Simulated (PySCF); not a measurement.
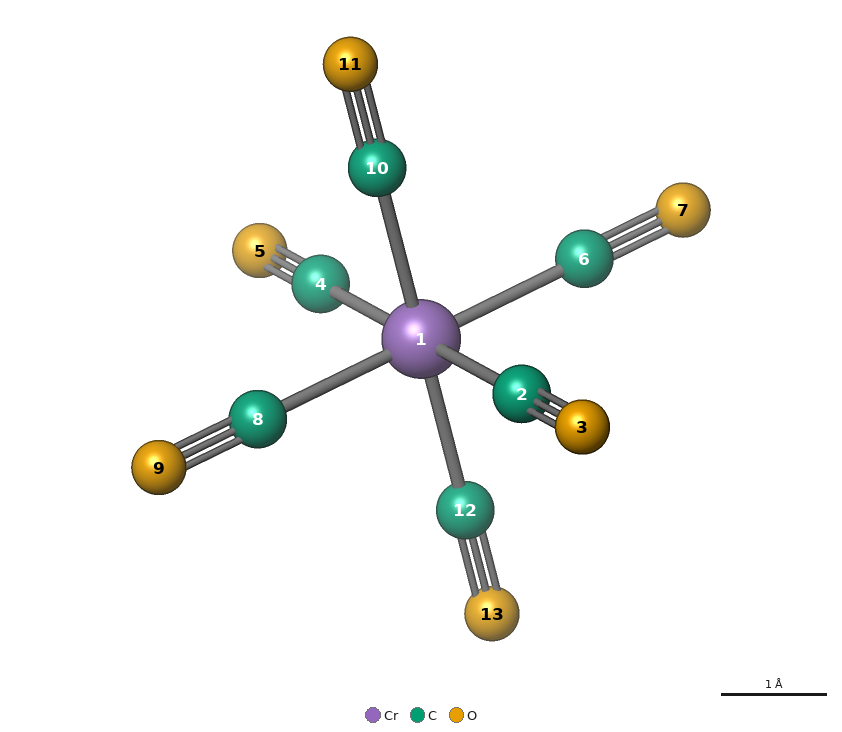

Orthographic view. Atoms fade into the background with distance from the viewer. The species is neutral and a spin singlet. The geometry was computed by an optimisation with PBE0-D3(BJ)/def2-SVP. No frequency run is at hand to confirm it as a minimum.

Write the connection table.

Cr1: C2, C4, C6, C8, C10, C12
C2: Cr1, O3
O3: C2
C4: Cr1, O5
O5: C4
C6: Cr1, O7
O7: C6
C8: Cr1, O9
O9: C8
C10: Cr1, O11
O11: C10
C12: Cr1, O13
O13: C12
(terminal hydrogens appear only as neighbours)

Cost: the PBE0-D3(BJ)/def2-SVP geometry optimisation behind this (13 atoms in its input) took 2.8 min of wall time on one thread (processor not recorded).
